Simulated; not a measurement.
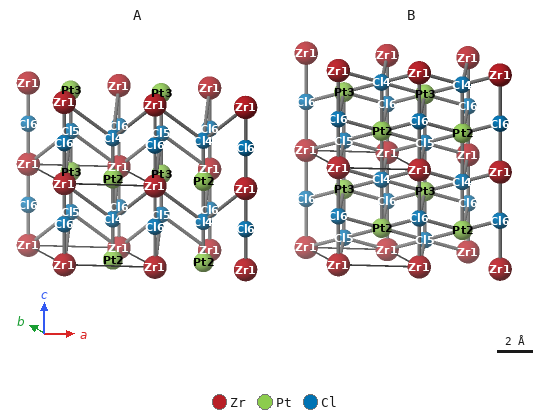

Two geometries of solid ZrPt$_{2}$Cl$_{3}$ (a generated structure, set up in P-3m1) (coarse preliminary run), drawn at one scale. One is the start of a relaxation, the other its converged end. The picture is a ball-and-stick view of the cell of the calculation, repeated 2 × 1 × 2 with one cell outlined, seen slightly off an axis.

Method: DFT PBE, scalar-relativistic, plane waves, PAW. (plane-wave cutoff 420 eV; k-point mesh 6 × 6 × 4; occupations gaussian; smearing width 0.1 eV; no spin polarisation; cell and atoms relaxed; force threshold 0.04 eV/Å; at most 70 steps)

**Which one is relaxed?**

Structure A is the relaxed one. After 20 accepted moves (21 points after the start) the energy has fallen by 2.753 eV per cell of the calculation. Largest force component: 0.79 eV/Å at the start, 0.0028 eV/Å at the end. Pressure: −4.99 GPa at the start and 0.25 GPa at the end. At 1 point the geometry stayed and the basis and grid were re-selected for the new cell (energy shift of 13.8 meV per cell of the calculation at most each time). The largest moves relative to the cell, 1.60 Å, are those of Pt2, Pt3, Cl4 and Cl5. Pt3 goes along +c. Largest moves by element: Pt 1.60 Å, Cl 1.60 Å. Zr stays in place. The drawn cell changes as follows: a = b 4.710 → 5.277 Å (+12.0 %), c 5.768 → 4.821 Å (−16.4 %); the volume changes by +4.9 %. Among the contacts that change: Zr1–Cl4 2.884 → 3.881 Å, Pt2–Cl5 2.884 → 3.878 Å, Zr1–Cl6 2.884 → 2.411 Å, Pt2–Cl4 2.884 → 2.413 Å. Near contacts open, among them: Pt2–Cl5 (2.88 → 3.88 Å), Pt2–Cl6 (2.88 → 3.88 Å), Pt3–Cl4 (2.88 → 3.88 Å), Pt3–Cl6 (2.88 → 3.88 Å). The space group, which depends on the tolerance, stays P-3m1 (No. 164).

Limits of the set-up: without a dispersion correction the spacing of layers or molecules that only dispersion holds together is unreliable.

The PBE cell relaxation behind this (6 atoms in its input) took 2.6 min of wall time on one thread of Intel Xeon at 2.7 GHz, with a peak memory of 0.47 GiB. Command: `dft run input.yaml --threads 1 --pin off --max-ram 2560MiB --backend cpu --events-out ev --progress --plain --runs-dir out`. The host was shared with other jobs. The program was a development build.
